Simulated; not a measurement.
# From LDA to G0W0: Si3H4C3 (hydrogen-terminated (110) film, 3 layers), part 2 of 2

How far does one-shot GW move the LDA gap of Si3H4C3 (hydrogen-terminated (110) film, 3 layers)?

LDA, then G0W0 on it, plane waves, PAW. Known limits of the many-body steps: finite bands, screening cutoff and k mesh; no spin-orbit coupling in G0W0.

So far. Step 2 (Bands along the symmetry lines): Over mesh and path the gap is 2.628 eV, from k = Γ to k = (0.500, 0.000, 0.000). The least direct gap found is 2.818 eV, at k = Γ. The program's warnings for this run: xc potential rough in thin density.

**3. One-shot GW**

G0W0 replaces the xc potential by a self-energy built once from the orbitals of the start. Levels are corrected in the window of bands that the input names, at points of the mesh.

This step: G0W0 on LDA, plane waves, PAW; PAW set soft_1.

input.yaml

```yaml
crystal:
  lattice:
    - [3.082985566, 0.0, 0.0]
    - [0.0, 4.36, 0.0]
    - [0.0, 0.0, 34.2]
  atoms:
    - { symbol: Si, position: [1.0, 0.0043723488, 0.4558500579] }
    - { symbol: C, position: [1.0, 0.7500028211, 0.5] }
    - { symbol: Si, position: [0.5, 0.5037121265, 0.5] }
    - { symbol: C, position: [0.5, 0.2445739916, 0.4563536953] }
    - { symbol: Si, position: [0.0, 0.0043723488, 0.5441499421] }
    - { symbol: C, position: [0.5, 0.2445739916, 0.5436463047] }
    - { symbol: H, position: [1.0, 0.8080136711, 0.4195746327] }
    - { symbol: H, position: [0.5, 0.3882145997, 0.4296265079] }
    - { symbol: H, position: [1.0, 0.8080136711, 0.5804253673] }
    - { symbol: H, position: [0.5, 0.3882145997, 0.5703734921] }
  periodic: [true, true, false]
kpoints:
  mp_grid: { grid: [6, 4, 1] }
hamiltonian:
  xc: lda
  pseudopotentials: { kind: paw, paw: { folder: soft_1 }, xc_functional: pbe }
scf:
  occupations: { method: fixed }
  convergence: { dr2_threshold: 1.0e-10 }
gw:
  n_empty_bands: 678
  ecut_chi: 75.0
  qp_bands: [v3, c3]
  qp_kpoints: band_edges
  screening: { model: contour_deformation }
```

Started as:

```bash
> dft run input.yaml --threads 3 --pin off --max-ram 92160MiB --backend cuda --events-out ev --progress --plain --runs-dir out --devices 1 --max-vram 13GiB
```

Numbers of over 12 decimals in the logs are rounded to 6 here.

Log:

```text
GPUs: using 1 of 1 available (devices: 1).
[...]
GPU FFT provider: cuFFT
GPU libraries: cuBLAS 13.8.2, cuFFT 12.4.0, cuSOLVER 12.3.4
Crystal: 10 atoms, lattice volume = 459.710 Å³
Basis set: ecut = 420 eV, 8967 PW (Γ)
Bands: 24, of which v1, the nominal top of the filled ones, is band 14 counted from 1 (13 counted from 0)
Symmetry: 4 space group operations
[...]
k-points: 12 of 24 (time reversal used)
[...]
GPU buffer pool allocated for 172800 grid points (all kernels)
[...]
SCF iter   1: F=—  HF=-2626.265198 eV  |F-HF|=—  |Δ(HF+E_count)|=         —  Δρ=6.22e-2  dr2=2.27e1  ethr=3.10e-3  ⟨swp⟩=7.9  Hψ=1966  notcnv=0  defer=91
[...]
SCF iter  12: F=-2618.809571 eV  HF=-2618.809571 eV  |F-HF|=7.59e-11  |Δ(HF+E_count)|=  3.68e-11  Δρ=7.01e-8  dr2=4.51e-11  ethr=1.00e-12  ⟨swp⟩=23.9  Hψ=2742  notcnv=0
SCF 1 converged in 12 iterations: F = -2618.809571 eV  dr2 = 4.51e-11
[...]
NSCF: frozen V_eff on 12 k-points, pencils in batches of 32, up to order 96
the band table was solved once the SCF had ended and its energy, with any forces and stress, was formed, with the checks that follow a solve (2175 applications of the Hamiltonian). They found nothing against the state; the energy, forces and stress were not computed again (output.eigenvalues in the input reference)
[...]
NSCF: frozen V_eff on 12 k-points
G₀W₀ screening: q 1/12
[... further progress lines ...]
SCF converged after 12 iterations
Free energy (F): -2618.809571 eV
[...]
Internal energy: -2618.809571 eV  (E = F + TS)
E sigma→0 (E₀):  -2618.809571 eV
Fermi energy:    -5.469936 eV
[...]
--- Band table (eV; the first three rows and the last of 12) ---
  k-point 0: bands = [... 10 lower, -6.4824, -6.4659, -6.1934, -5.4699, -2.6522, -1.1630 (-1.1631°), -0.7877 (-0.7878°), -0.0014 (-0.0039°?), ... 6 higher]
  k-point 1: bands = [... 10 lower, -6.6155, -6.4190, -6.1630, -5.9294, -2.0854, -0.7884 (-0.7884°), -0.4454 (-0.4455°), 0.1507 (0.1505°), ... 6 higher]
  k-point 2: bands = [... 10 lower, -6.9243, -6.7940, -6.3707, -6.2499, -0.9511, -0.4151, -0.2890, 0.1839 (0.1839°), ... 6 higher]
  k-point 11: bands = [... 10 lower, -7.8847, -7.5180, -7.2596, -7.0504, -0.5171, 0.0970, 0.3635, 0.3908, ... 6 higher]
  ° read free of the cell's end (the report's vacuum.weakly_bound_levels)
[...]
--- G₀W₀: contour deformation, 6 samples at zero and on the imaginary axis and 1 off it, 24 q-points, 678 empty bands' worth ---
  eigenvalues of the whole cell's RPA ε∞ on this k-mesh (on a slab, of 1 + 4πα/V) = 1.1524, 1.7521, 1.8552; static W/v taken at q = 0 is 0.686181
  gw.qp_kpoints: band_edges: 5 of 12 stored k-points solved, in 1 pass; an edge of the gap read off the rows below is read off those points alone
    valence top: of the k-points left out ik 4 came nearest to being solved in a further pass, in band 14 (counted from 1, as in the quasiparticle table): it holds the edge there only if its correction is more favourable than any solved in that band by at least 0.738 eV; those differ by 0.660 eV
    conduction bottom: of the k-points left out ik 6 came nearest to being solved in a further pass, in band 15 (counted from 1, as in the quasiparticle table): it holds the edge there only if its correction is more favourable than any solved in that band by at least 0.900 eV; those differ by 0.100 eV
    ik  band        ε_KS         Σx   Σc(E_QP)       V_xc       Z   E_QP_lin       E_QP  E_QP is
     0    12     -6.4659   -18.7213     2.2270   -15.7603  0.7896    -7.2056    -7.2000  root
     0    13     -6.1934   -17.6325     2.1761   -14.4147  0.7951    -7.2467    -7.2351  root
     0    14     -5.4699   -18.5983     1.9776   -16.0488  0.7946    -6.0449    -6.0419  root
     0    15     -2.6522    -6.0131    -3.4266   -10.5272  0.8277    -1.5543    -1.5647  root
     0    16     -1.1630    -4.0639    -2.7450    -7.7728  0.8578    -0.1911    -0.1992  root
     0    17     -0.7877    -1.8706    -1.9046    -4.3927  0.8878    -0.1671    -0.1703  root
     1    12     -6.4190   -18.7600     2.2229   -15.8101  0.7898    -7.1514    -7.1460  root
     1    13     -6.1630   -18.1394     2.1617   -15.1146  0.7933    -7.0337    -7.0261  root
     1    14     -5.9294   -18.5578     2.0767   -15.8555  0.7927    -6.5587    -6.5550  root
     1    15     -2.0854    -5.9060    -3.5051   -10.5269  0.8273    -0.9580    -0.9696  root
     1    16     -0.7884    -4.3640    -2.9126    -8.3021  0.8507     0.2470     0.2371  root
     1    17     -0.4454    -2.4504    -2.2338    -5.4429  0.8737     0.3185     0.3132  root
     5    12     -6.7642   -18.4900     2.3198   -15.3435  0.7893    -7.5982    -7.5910  root
     5    13     -6.6403   -18.1315     2.2267   -15.0320  0.7899    -7.5213    -7.5131  root
     5    14     -6.4905   -18.2382     2.2027   -15.1946  0.7910    -7.3389    -7.3315  root
     5    15     -0.2144    -4.2317    -3.3031    -8.6593  0.8360     0.9245     0.9101  root
     5    16      0.0543    -4.7696    -3.3410    -9.2696  0.8331     1.2284     1.2133  root
     5    17      0.2359    -4.5402    -3.1942    -8.8890  0.8346     1.4061     1.3904  root
     9    12     -8.1851   -18.1741     2.6646   -14.4139  0.7774    -9.2978    -9.2806  root
     9    13     -7.7026   -18.4121     2.5753   -14.9345  0.7830    -8.6148    -8.6048  root
     9    14     -7.2977   -17.2526     2.3435   -13.7197  0.7874    -8.5049    -8.4871  root
     9    15     -2.8421    -6.2977    -3.5478   -10.9675  0.8227    -1.7090    -1.7202  root
     9    16     -1.6978    -7.0294    -3.6338   -11.8165  0.8164    -0.5322    -0.5445  root
     9    17     -0.3861    -5.2667    -3.7471   -10.2650  0.8203     0.8827     0.8650  root
    10    12     -7.8513   -18.4092     2.6369   -14.8140  0.7833    -8.8211    -8.8096  root
    10    13     -7.5385   -18.1112     2.4822   -14.6278  0.7837    -8.5520    -8.5396  root
    10    14     -7.1609   -17.2821     2.3360   -13.7144  0.7884    -8.4115    -8.3925  root
    10    15     -1.5785    -6.3790    -3.6979   -11.2645  0.8207    -0.3774    -0.3908  root
    10    16     -1.4670    -6.7504    -3.7414   -11.7320  0.8143    -0.2112    -0.2268  root
    10    17     -0.8520    -5.5900    -3.6951   -10.5298  0.8253     0.4087     0.3928  root
```

Elapsed: 70 s, on 1 × NVIDIA H100 80GB HBM3 (shared by 6 runs) with 3 threads of AMD EPYC 7R13 (Zen 3), shared host; peak memory 3.2 GiB; 2 min of CPU time.

Numbers from this step:

```
bands summed                                    : 692
plane waves in the screening matrix             : 675
q-points in the mesh                            : 24
G0W0 gap over the corrected points              : 4.322 eV
k of the valence top                            : 0, 0, 0
k of the conduction bottom                      : -0.5, 0, 0
starting gap on the mesh                        : 2.628 eV
Z at the valence top                            : 0.7946
Z at the conduction bottom                      : 0.8227
least direct G0W0 gap over the corrected points : 4.477 eV
```

Over 5 of 12 irreducible mesh points the G0W0 gap is 4.322 eV, from k = Γ to k = (-0.500, 0.000, 0.000). The LDA gap of this run on the mesh is 2.628 eV. The two states that bound the G0W0 gap lie that far apart at the start, so the correction of the gap is 4.322 − 2.628 = +1.694 eV.

Labels follow the order of the start: v1 is the top filled band, c1 the lowest empty one; levels that stay degenerate share a row, the window can cut a multiplet, doubted levels are not marked in this list, bands outside the window were not corrected, and the list may be a part of the corrected levels. The levels before and after the correction (eV, zero at the valence-band top of each column):

```tsv
	conduction bottom	valence top
Kohn-Sham	2.63	0.00
G0W0	4.32	0.00
```

```tsv
	level	occupation	energy (eV)
Kohn-Sham	Γ v3	2	-0.996
Kohn-Sham	Γ v2	2	-0.723
Kohn-Sham	Γ v1	2	0.000
Kohn-Sham	Γ c1	0	2.818
Kohn-Sham	Γ c2	0	4.307
Kohn-Sham	Γ c3	0	4.682
Kohn-Sham	(-0.5 0 0) v3	2	-2.715
Kohn-Sham	(-0.5 0 0) v2	2	-2.233
Kohn-Sham	(-0.5 0 0) v1	2	-1.828
Kohn-Sham	(-0.5 0 0) c1	0	2.628
Kohn-Sham	(-0.5 0 0) c2	0	3.772
Kohn-Sham	(-0.5 0 0) c3	0	5.084
G0W0	Γ v3	2	-1.158
G0W0	Γ v2	2	-1.193
G0W0	Γ v1	2	0.000
G0W0	Γ c1	0	4.477
G0W0	Γ c2	0	5.843
G0W0	Γ c3	0	5.872
G0W0	(-0.5 0 0) v3	2	-3.239
G0W0	(-0.5 0 0) v2	2	-2.563
G0W0	(-0.5 0 0) v1	2	-2.445
G0W0	(-0.5 0 0) c1	0	4.322
G0W0	(-0.5 0 0) c2	0	5.497
G0W0	(-0.5 0 0) c3	0	6.907
```

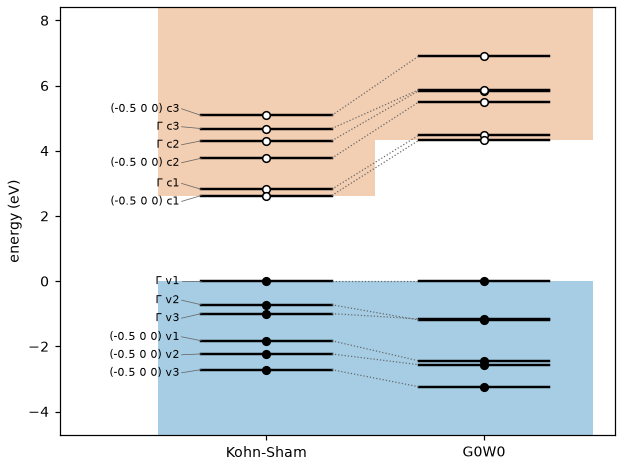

Levels before and after the correction. Shaded: valence and conduction bands. Filled marks are occupied levels, open marks empty ones.

The parts of the quasiparticle energy for the two states that bound the G0W0 gap, in eV on the run's own scale (QP = start + Σx + Σc − Vxc, with Σc at the quasiparticle energy):

```tsv
edge	k	band	start	Σx	Σc	Vxc	Z	QP
valence top	Γ	14	−5.470	−18.598	1.978	−16.049	0.795	−6.042
conduction bottom	(-0.500, 0.000, 0.000)	15	−2.842	−6.298	−3.548	−10.967	0.823	−1.720
```

**4. Side by side**

Each gap is the least one over the points named; times are wall times on shared hosts, not benchmarks. A G0W0 time includes the run's own self-consistent start. Rows marked * are further runs, not shown as steps, whose inputs differ from the G0W0 step on the same start in the columns given; solver thresholds can differ too. Symmetry makes (0.500, 0.000, 0.000) and (-0.500, 0.000, 0.000) one point.

```tsv
level	mesh	files, cutoff	bands summed, screening	points	gap (eV)	valence top	conduction bottom	least direct gap (eV)	time
LDA	6×4×1	soft_1 PAW, 420 eV	-	mesh and path	2.628	Γ	(0.500, 0.000, 0.000)	2.818	15 s
G0W0@LDA*	6×4×1	soft_1 PAW, 420 eV	288, 41 eV	8 of 12 irreducible mesh points	4.062	Γ	(-0.500, 0.000, 0.000)	4.230	35 s
G0W0@LDA	6×4×1	soft_1 PAW, 420 eV	692, 75 eV	5 of 12 irreducible mesh points	4.322	Γ	(-0.500, 0.000, 0.000)	4.477	70 s
```

**5. What came out**

| Quantity | Value |
| --- | --- |
| LDA gap over mesh and path | 2.628 eV, from k = Γ to k = (0.500, 0.000, 0.000) |
| G0W0@LDA gap over 5 of 12 irreducible mesh points | 4.322 eV, from k = Γ to k = (-0.500, 0.000, 0.000) |
| GW settings | 6×4×1 mesh, 678 empty bands, screening to 75 eV, PAW set soft_1 files |
| known limits | finite bands, screening cutoff and k mesh; no spin-orbit coupling in G0W0 |

In words: Over 5 of 12 irreducible mesh points the G0W0 gap is 4.322 eV, from k = Γ to k = (-0.500, 0.000, 0.000). The LDA gap of this run on the mesh is 2.628 eV. The two states that bound the G0W0 gap lie that far apart at the start, so the correction of the gap is 4.322 − 2.628 = +1.694 eV. The valence state moves by −6.042 − (−5.470) = −0.572 eV and the conduction state by −1.720 − (−2.842) = +1.122 eV, on the run's own scale; with 288 bands the edge states move by −0.145 and +1.289 eV, so the split between the edges depends on the bands and cutoff. Both edges that LDA shows over mesh and path lie at k points where levels were corrected. Levels at other points were not corrected, so a lower G0W0 gap elsewhere in the zone is not ruled out. From 288 bands and 41 eV to 692 bands and 75 eV the gap moves by 4.322 − 4.062 = +0.260 eV; bands and screening cutoff rise together, so their parts are not told apart. Two runs can't test a law of convergence, so the limit is not known. The G0W0 runs are scalar-relativistic. No pair of G0W0 runs that differ in the mesh alone is shown (6×4×1 is a supercell whose nearest images lie 17 Å apart), so the error from the mesh is not known here. G0W0 is shown with one set of atomic data (soft_1 PAW), so the error from the files is not known here.

[Paths, hosts, dates, memory and timing lines, banners, echoed tables and standing remarks are left out of the program output.]

[Logs are printed without paths, hosts, clocks, repeated set-up lines and the standing remarks that a program may print on its own settings, such as how far it seeks lower states.]

[Runs of the session that timed out or met a known fault of the program may be left out.]

[Cells called generated may have been cut or substituted from an entry of the Crystallography Open Database or the Materials Project.]

[Hosts, paths, dates, database ids (printed as entryN), source tags and the programs' standing remarks are cut or masked in the printed files.]
